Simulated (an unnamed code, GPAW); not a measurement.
# A 8-layer slab of Ag(100): converging a work function, part 2 of 3

Wanted: a convergence study on the slab a 8-layer slab of Ag(100).

GPAW 26.7.0 and the unnamed code; unnamed-code plane waves; slab in vacuum with a dipole correction, relaxation (the session's first sound run).

So far, upper work function (eV): step 2 (relaxing the atoms) 4.31.

### 3. The slab's potential

With the geometry fixed, the planar mean of the potential gives the vacuum level on each side.

This step: GPAW, PAW setups; slab in vacuum (GPAW 26.7.0).

run.py

```python
import json
import numpy as np
from ase import Atoms
from gpaw import GPAW, PW

slab = Atoms(
    ['Ag', 'Ag', 'Ag', 'Ag', 'Ag', 'Ag', 'Ag', 'Ag'],
    positions=[
        [1.44603, 1.44603, 8.00000],
        [0.00000, 0.00000, 10.04500],
        [1.44603, 1.44603, 12.09000],
        [0.00000, 0.00000, 14.13500],
        [1.44603, 1.44603, 16.26307],
        [-0.00000, 0.00000, 18.38856],
        [1.44603, 1.44603, 20.50769],
        [0.00000, 0.00000, 22.58060]],
    cell=[[2.89207, 0.0, 0.0], [0.0, 2.89207, 0.0], [0.0, 0.0, 30.315]],
    pbc=[True, True, False])

slab.calc = GPAW(mode=PW(400), xc='PBE', kpts={'size': (11, 11, 1), 'gamma': True},
                 occupations={'name': 'fermi-dirac', 'width': 0.1}, nbands='160%',
                 convergence={'density': 1e-05}, maxiter=200,
                 poissonsolver={'dipolelayer': 'xy'},
                 symmetry={'tolerance': 1e-3}, txt='slab.txt')
result = {}
energy = slab.get_potential_energy()
fermi = slab.calc.get_fermi_level()
v = slab.calc.get_electrostatic_potential().mean((0, 1)) - fermi
n = slab.calc.get_pseudo_density().mean((0, 1))
L = slab.cell[2, 2]
z = np.arange(len(v)) * L / len(v)
low, high = slab.positions[:, 2].min(), slab.positions[:, 2].max()
below, above = np.interp([low - 5.8, high + 5.8], z, v)
slopes = [np.interp(x, z, np.gradient(v, z)) for x in (low - 5.8, high + 5.8)]
eps = np.array([[slab.calc.get_eigenvalues(k, s) for k in range(len(slab.calc.get_ibz_k_points()))]
                for s in range(slab.calc.get_number_of_spins())]) - fermi
top, bottom = eps[eps < 0].max(), eps[eps > 0].min()
dipole = slab.get_dipole_moment()[2]
print(f'energy {energy:.4f} eV, Fermi level {fermi:.4f} eV, dipole {dipole:.5f} e A')
print(f'potential 5.8 A off the faces, from the Fermi level: lower {below:.4f} eV, upper {above:.4f} eV')
print(f'slope of the potential there: lower {slopes[0]:.5f}, upper {slopes[1]:.5f} eV/A')
print(f'nearest levels on the mesh: {top:.4f} and {bottom:.4f} eV')
print('magnetic moment', round(slab.get_magnetic_moment(), 3))
result.update(energy=energy, fermi=fermi, dipole=dipole, below=below, above=above, slopes=slopes, edges=[top, bottom],
              z=z.tolist(), v=v.tolist(), n=n.tolist(), positions=slab.positions.tolist(),
              forces=slab.get_forces(apply_constraint=False).tolist(), moments=slab.get_magnetic_moments().tolist())
json.dump(result, open('result.json', 'w'))
```

On the command line:

```
$ OMP_NUM_THREADS=1 OPENBLAS_NUM_THREADS=1 python run.py
```

Output:

```text
energy -21.7691 eV, Fermi level 2.4875 eV, dipole 0.00007 e A
potential 5.8 A off the faces, from the Fermi level: lower 4.3157 eV, upper 4.3153 eV
slope of the potential there: lower -0.00020, upper 0.00015 eV/A
nearest levels on the mesh: -0.0522 and 0.0226 eV
magnetic moment 0.0
```

Numbers from this step:

```
dipole along the normal                    : 6.56e-5 e·Å
levels nearest the Fermi level on the mesh : -0.05219, 0.02261 eV from the Fermi level
upper work function                        : 4.315 eV
lower work function                        : 4.316 eV
```

The electrostatic potential energy of an electron (without an applied field's), less the Fermi level, planar mean oscillates, so the rows of the table below give means over windows of 2.06 Å about each position, cut where the curve ends. Its maxima inside the range that stand out by 2 % of the span (Å: eV): 9.0: -0.782, 11.0: -0.869, 13.1: -0.863, 15.2: -0.273, 17.3: -0.230, 19.5: -0.296, 21.5: -0.522. Its minima: 8.0: -17.3, 10.1: -17.6, 12.1: -17.5, 14.2: -17.4, 16.2: -17.5, 18.4: -17.5, 20.5: -17.4, 22.6: -17.2.

The electrostatic potential energy of an electron (without an applied field's), less the Fermi level, planar mean by z; means over each step:

```tsv
z (Å)	electrostatic potential energy of an electron (without an applied field's), less the Fermi level, planar mean (eV)
1.03	4.32
3.09	4.32
5.15	4.24
7.21	-4.43
9.27	-8.25
11.33	-8.33
13.39	-8.31
15.45	-7.57
17.51	-7.53
19.57	-7.56
21.63	-7.92
23.69	-1.27
25.75	4.28
27.81	4.32
29.87	4.32
```

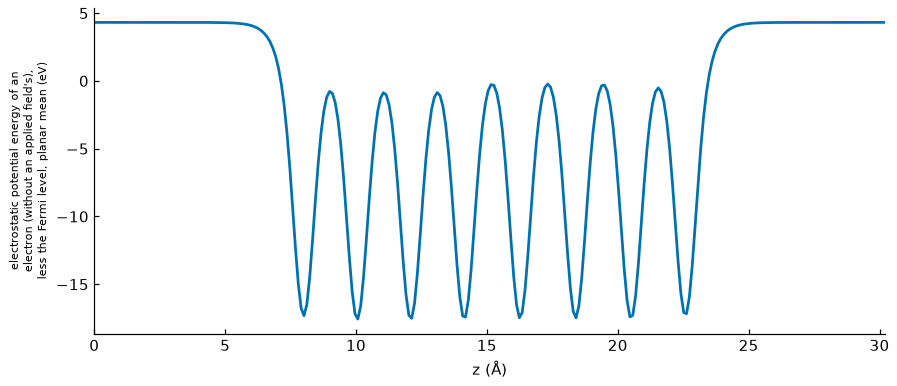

Electrostatic potential energy of an electron (without an applied field's), less the Fermi level, planar mean, plotted against z.

The pseudo valence density, planar mean oscillates, so the rows of the table below give means over windows of 2.17 Å about each position, cut where the curve ends. Its maxima inside the range that stand out by 2 % of the span (Å: e/Å³): 8.0: 2.24, 10.0: 2.16, 12.1: 2.22, 14.1: 2.20, 16.2: 2.23, 18.4: 2.23, 20.6: 2.19, 22.5: 2.19. Its minima: 9.1: 0.273, 11.0: 0.268, 13.2: 0.280, 15.2: 0.236, 17.3: 0.235, 19.5: 0.240, 21.4: 0.269.

Pseudo valence density, planar mean against z; means over each step:

```tsv
z (Å)	pseudo valence density, planar mean (e/Å³)
3.25	2.6e-5
5.42	0.00569
7.59	0.877
9.77	0.959
11.93	0.955
14.11	0.948
16.27	0.942
18.45	0.942
20.62	0.947
22.79	0.906
24.95	0.00988
27.12	4.2e-5
```

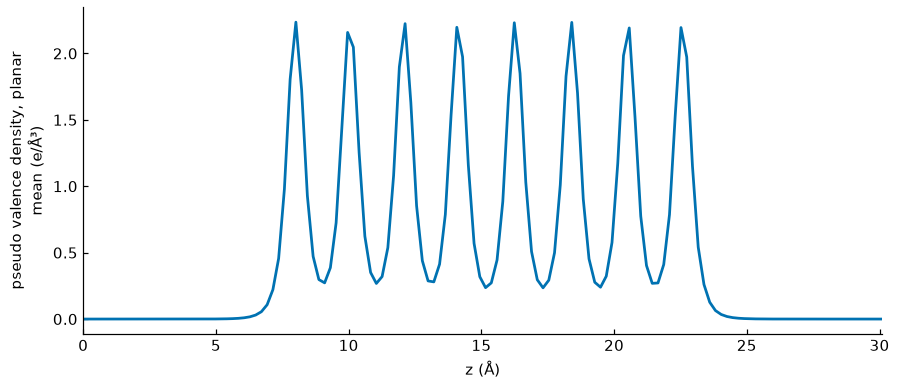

Pseudo valence density, planar mean, plotted against z.

Force by atom:

```tsv
atom	x (eV/Å)	y (eV/Å)	z (eV/Å)	size
Ag1	0.000	0.000	-0.107	0.107
Ag2	0.000	0.000	-0.144	0.144
Ag3	0.000	0.000	0.000	0.000
Ag4	0.000	0.000	0.256	0.256
Ag5	0.000	0.000	-0.002	0.002
Ag6	0.000	0.000	-0.009	0.009
Ag7	0.000	0.000	-0.002	0.002
Ag8	0.000	0.000	0.012	0.012
```

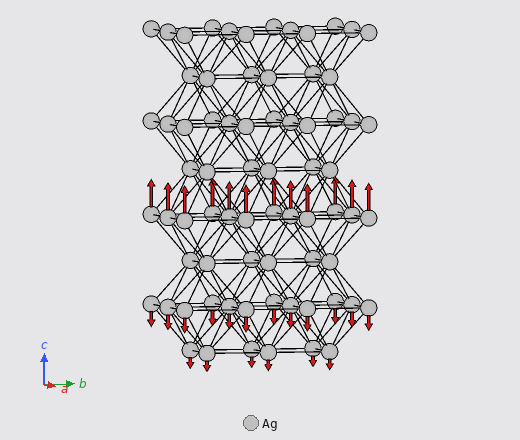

Force as arrows, the longest 0.256 eV/Å. 2×3×1 cells are drawn. Some periodic images of atoms are drawn too.

The potential is flat to 2.0e-4 eV/Å where it is read, so the vacuum is wide enough. The geometry is the other program's minimum; here the largest force on a free atom is 0.012 eV/Å.

### 4. Cutoff 200

The cutoff limits how sharply the smooth valence waves can vary, which tells mostly near the atoms.

Edit run.py of step 3 so:

```diff
@@ -19,3 +19,3 @@
 
-slab.calc = GPAW(mode=PW(400), xc='PBE', kpts={'size': (11, 11, 1), 'gamma': True},
+slab.calc = GPAW(mode=PW(200), xc='PBE', kpts={'size': (11, 11, 1), 'gamma': True},
                  occupations={'name': 'fermi-dirac', 'width': 0.1}, nbands='160%',
```

Output:

```text
energy -16.4561 eV, Fermi level 2.4816 eV, dipole 0.00020 e A
potential 5.8 A off the faces, from the Fermi level: lower 4.3620 eV, upper 4.3611 eV
slope of the potential there: lower -0.00272, upper 0.00184 eV/A
nearest levels on the mesh: -0.0518 and 0.0316 eV
magnetic moment 0.0
```

The run finished. A setting was moved off its sound value on purpose, so it serves as a test and not as the result.

The fault put into the input: a cutoff under that of the base run: the energy of the cell lies 5.3 eV from the base value (ecut = 200).

Side by side:

```tsv
quantity	this run	sound run	difference
upper work function (eV)	4.3611	4.3153	0.0458
lower work function (eV)	4.3620	4.3157	0.0463
```

The two runs differ clearly in the lower work function: 4.36 eV against 4.32 eV.

### 5. Cutoff 300

The cutoff limits how sharply the smooth valence waves can vary, which tells mostly near the atoms.

Edit run.py of step 4 so:

```diff
@@ -19,3 +19,3 @@
 
-slab.calc = GPAW(mode=PW(200), xc='PBE', kpts={'size': (11, 11, 1), 'gamma': True},
+slab.calc = GPAW(mode=PW(300), xc='PBE', kpts={'size': (11, 11, 1), 'gamma': True},
                  occupations={'name': 'fermi-dirac', 'width': 0.1}, nbands='160%',
```

Output:

```text
energy -20.0438 eV, Fermi level 2.4849 eV, dipole 0.00046 e A
potential 5.8 A off the faces, from the Fermi level: lower 4.3297 eV, upper 4.3339 eV
slope of the potential there: lower 0.00040, upper 0.00054 eV/A
nearest levels on the mesh: -0.0507 and 0.0208 eV
magnetic moment 0.0
```

The run finished. A setting was moved off its sound value on purpose, so it serves as a test and not as the result.

The fault put into the input: a cutoff under that of the base run: the energy of the cell lies 1.7 eV from the base value (ecut = 300).

Side by side:

```tsv
quantity	this run	sound run	difference
upper work function (eV)	4.3339	4.3153	0.0185
lower work function (eV)	4.3297	4.3157	0.0140
```

### 6. Cutoff 700: ecut = 700

The cutoff limits how sharply the smooth valence waves can vary, which tells mostly near the atoms.

Edit run.py of step 5 so:

```diff
@@ -19,3 +19,3 @@
 
-slab.calc = GPAW(mode=PW(300), xc='PBE', kpts={'size': (11, 11, 1), 'gamma': True},
+slab.calc = GPAW(mode=PW(700), xc='PBE', kpts={'size': (11, 11, 1), 'gamma': True},
                  occupations={'name': 'fermi-dirac', 'width': 0.1}, nbands='160%',
```

Output:

```text
energy -22.0800 eV, Fermi level 2.4873 eV, dipole 0.00006 e A
potential 5.8 A off the faces, from the Fermi level: lower 4.3129 eV, upper 4.3122 eV
slope of the potential there: lower -0.00006, upper 0.00003 eV/A
nearest levels on the mesh: -0.0523 and 0.0225 eV
magnetic moment 0.0
```

Numbers from this step:

* dipole along the normal: 6.44e-5 e·Å
* levels nearest the Fermi level on the mesh: -0.05234, 0.02246 eV from the Fermi level
* upper work function: 4.312 eV
* lower work function: 4.313 eV

The electrostatic potential energy of an electron (without an applied field's), less the Fermi level, planar mean oscillates, so the rows of the table below give means over windows of 2.09 Å about each position, cut where the curve ends. Its maxima inside the range that stand out by 2 % of the span (Å: eV): 9.0: -0.787, 11.1: -1.01, 13.2: -0.896, 15.2: -0.266, 17.3: -0.230, 19.4: -0.295, 21.6: -0.533. Its minima: 8.0: -17.3, 10.0: -17.6, 12.1: -17.6, 14.2: -17.3, 16.3: -17.5, 18.4: -17.5, 20.5: -17.5, 22.6: -17.2.

Table of electrostatic potential energy of an electron (without an applied field's), less the Fermi level, planar mean by z; means over each step:

```tsv
z (Å)	electrostatic potential energy of an electron (without an applied field's), less the Fermi level, planar mean (eV)
1.04	4.31
3.13	4.31
5.22	4.22
7.31	-5.23
9.40	-8.31
11.49	-8.30
13.58	-8.28
15.67	-7.76
17.77	-7.73
19.85	-7.80
21.95	-7.95
24.03	1.64
26.12	4.30
28.21	4.31
```

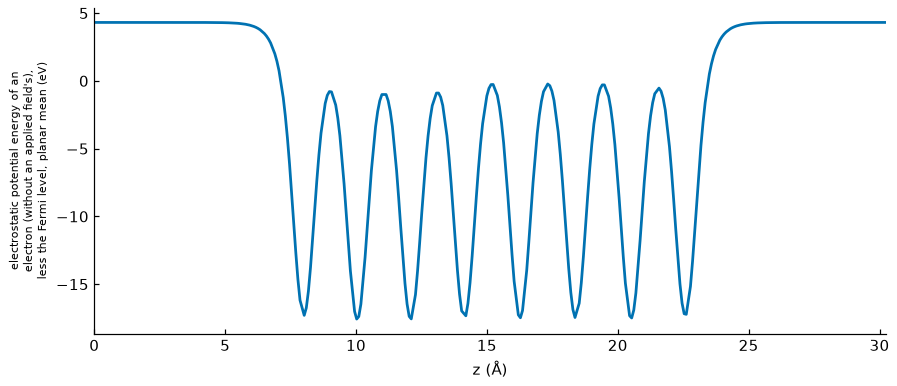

Electrostatic potential energy of an electron (without an applied field's), less the Fermi level, planar mean against z.

The pseudo valence density, planar mean oscillates, so the rows of the table below give means over windows of 2.09 Å about each position, cut where the curve ends. Its maxima inside the range that stand out by 2 % of the span (Å: e/Å³): 8.0: 2.23, 10.1: 2.20, 12.0: 2.20, 14.1: 2.23, 16.2: 2.19, 18.4: 2.20, 20.5: 2.23, 22.6: 2.22. Its minima: 9.0: 0.269, 11.1: 0.267, 13.2: 0.269, 15.2: 0.236, 17.3: 0.235, 19.4: 0.240, 21.5: 0.257.

Pseudo valence density, planar mean against z; means over each step:

```tsv
z (Å)	pseudo valence density, planar mean (e/Å³)
3.13	1.8e-5
5.22	0.00312
7.31	0.794
9.40	0.997
11.49	0.994
13.58	0.990
15.67	0.956
17.77	0.956
19.85	0.957
21.95	0.980
24.03	0.152
26.12	4.5e-4
28.21	2.6e-6
```

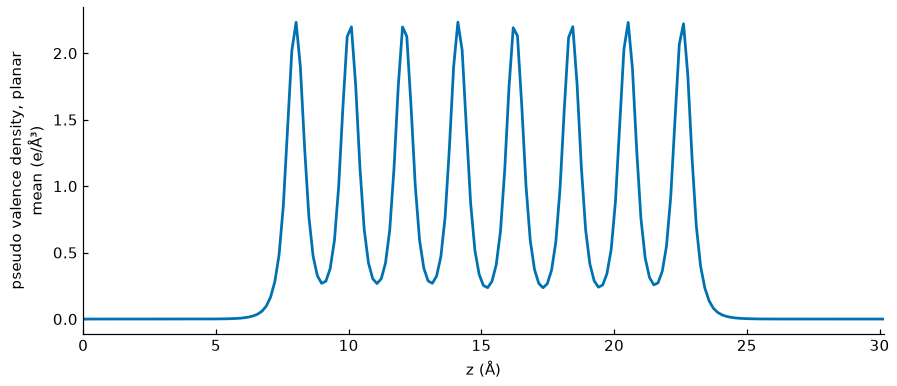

Pseudo valence density, planar mean against z.

Force by atom:

```tsv
atom	x (eV/Å)	y (eV/Å)	z (eV/Å)	size
Ag1	0.000	0.000	-0.101	0.101
Ag2	0.000	0.000	-0.146	0.146
Ag3	0.000	0.000	0.002	0.002
Ag4	0.000	0.000	0.251	0.251
Ag5	0.000	0.000	-0.003	0.003
Ag6	0.000	0.000	-0.008	0.008
Ag7	0.000	0.000	0.000	0.000
Ag8	0.000	0.000	0.004	0.004
```

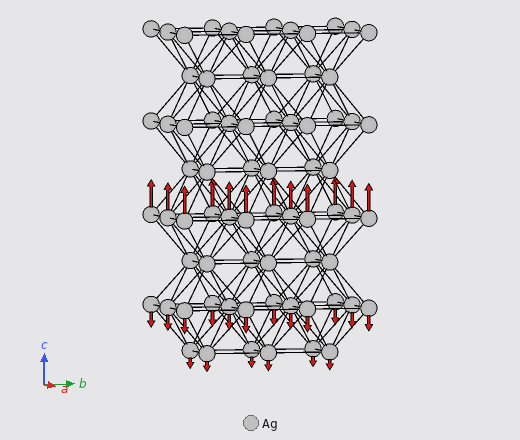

Force as arrows, the longest 0.251 eV/Å. 2×3×1 cells are drawn. Some periodic images of atoms are drawn too.

The upper face's work function is 4.312 eV, against 4.315 eV in the first plane-wave PBE run at this geometry.

### 7. K mesh 4×4

The mesh in the plane samples the bands: a metal's Fermi level needs it dense, and band edges must lie on it.

Edit run.py of step 6 so:

```diff
@@ -19,3 +19,3 @@
 
-slab.calc = GPAW(mode=PW(700), xc='PBE', kpts={'size': (11, 11, 1), 'gamma': True},
+slab.calc = GPAW(mode=PW(400), xc='PBE', kpts={'size': (4, 4, 1), 'gamma': True},
                  occupations={'name': 'fermi-dirac', 'width': 0.1}, nbands='160%',
```

Output:

```text
energy -21.2177 eV, Fermi level 2.4809 eV, dipole 0.00061 e A
potential 5.8 A off the faces, from the Fermi level: lower 4.3855 eV, upper 4.3733 eV
slope of the potential there: lower -0.00014, upper 0.00013 eV/A
nearest levels on the mesh: -0.2300 and 0.0476 eV
magnetic moment 0.0
```

The run finished with changed settings (kpts = [4, 4]); it serves as a test.

The two runs compared:

```tsv
quantity	this run	sound run	difference
upper work function (eV)	4.3733	4.3153	0.0580
lower work function (eV)	4.3855	4.3157	0.0698
```

The two runs differ clearly in the lower work function: 4.39 eV against 4.32 eV.

### 8. K mesh 7×7

The mesh in the plane samples the bands: a metal's Fermi level needs it dense, and band edges must lie on it.

Edit run.py of step 7 so:

```diff
@@ -19,3 +19,3 @@
 
-slab.calc = GPAW(mode=PW(400), xc='PBE', kpts={'size': (4, 4, 1), 'gamma': True},
+slab.calc = GPAW(mode=PW(400), xc='PBE', kpts={'size': (7, 7, 1), 'gamma': True},
                  occupations={'name': 'fermi-dirac', 'width': 0.1}, nbands='160%',
```

Output:

```text
energy -21.8381 eV, Fermi level 2.4617 eV, dipole -0.00012 e A
potential 5.8 A off the faces, from the Fermi level: lower 4.2756 eV, upper 4.2793 eV
slope of the potential there: lower -0.00019, upper 0.00012 eV/A
nearest levels on the mesh: -0.0726 and 0.0015 eV
magnetic moment 0.0
```

The run finished with changed settings (kpts = [7, 7]); it serves as a test.

The two runs compared:

```tsv
quantity	this run	sound run	difference
upper work function (eV)	4.2793	4.3153	-0.0361
lower work function (eV)	4.2756	4.3157	-0.0401
```

The two runs differ clearly in the lower work function: 4.28 eV against 4.32 eV.

### 9. K mesh 16×16: kpts = [16, 16]

The mesh in the plane samples the bands: a metal's Fermi level needs it dense, and band edges must lie on it.

Edit run.py of step 8 so:

```diff
@@ -19,3 +19,3 @@
 
-slab.calc = GPAW(mode=PW(400), xc='PBE', kpts={'size': (7, 7, 1), 'gamma': True},
+slab.calc = GPAW(mode=PW(400), xc='PBE', kpts={'size': (16, 16, 1), 'gamma': True},
                  occupations={'name': 'fermi-dirac', 'width': 0.1}, nbands='160%',
```

Output:

```text
energy -21.7299 eV, Fermi level 2.4772 eV, dipole 0.00014 e A
potential 5.8 A off the faces, from the Fermi level: lower 4.3048 eV, upper 4.3026 eV
slope of the potential there: lower -0.00010, upper 0.00009 eV/A
nearest levels on the mesh: -0.0132 and 0.0071 eV
magnetic moment 0.0
```

Numbers from this step:

```
dipole along the normal                    : 1.45e-4 e·Å
levels nearest the Fermi level on the mesh : -0.01319, 0.007135 eV from the Fermi level
upper work function                        : 4.303 eV
lower work function                        : 4.305 eV
```

The upper face's work function is 4.303 eV, against 4.315 eV in the first plane-wave PBE run at this geometry.

### 10. Scheme Methfessel-Paxton of order 0 (Gaussian), smearing 0.1

Smearing changes the occupations near the Fermi level, and with them the level itself. Smearing helps the SCF of a metal converge, but it blurs occupations at band edges near the Fermi level.

Edit run.py of step 9 so:

```diff
@@ -19,4 +19,4 @@
 
-slab.calc = GPAW(mode=PW(400), xc='PBE', kpts={'size': (16, 16, 1), 'gamma': True},
-                 occupations={'name': 'fermi-dirac', 'width': 0.1}, nbands='160%',
+slab.calc = GPAW(mode=PW(400), xc='PBE', kpts={'size': (11, 11, 1), 'gamma': True},
+                 occupations={'name': 'methfessel-paxton', 'width': 0.1}, nbands='160%',
                  convergence={'density': 1e-05}, maxiter=200,
```

Output:

```text
energy -21.7691 eV, Fermi level 2.4854 eV, dipole 0.00014 e A
potential 5.8 A off the faces, from the Fermi level: lower 4.3266 eV, upper 4.3245 eV
slope of the potential there: lower -0.00012, upper 0.00007 eV/A
nearest levels on the mesh: -0.0542 and 0.0180 eV
magnetic moment 0.0
```

This step gave:

| Item | Value |
| --- | --- |
| dipole along the normal | 1.40e-4 e·Å |
| levels nearest the Fermi level on the mesh | -0.05421, 0.01798 eV from the Fermi level |
| upper work function | 4.325 eV |
| lower work function | 4.327 eV |

(Continued in part 3 of 3.)

[Logs are printed without paths, hosts, clocks, repeated set-up lines and the standing remarks that a program may print on its own settings, such as how far it seeks lower states.]

[Hosts, paths, dates, database ids (printed as entryN), source tags and the programs' standing remarks are cut or masked in the printed files.]
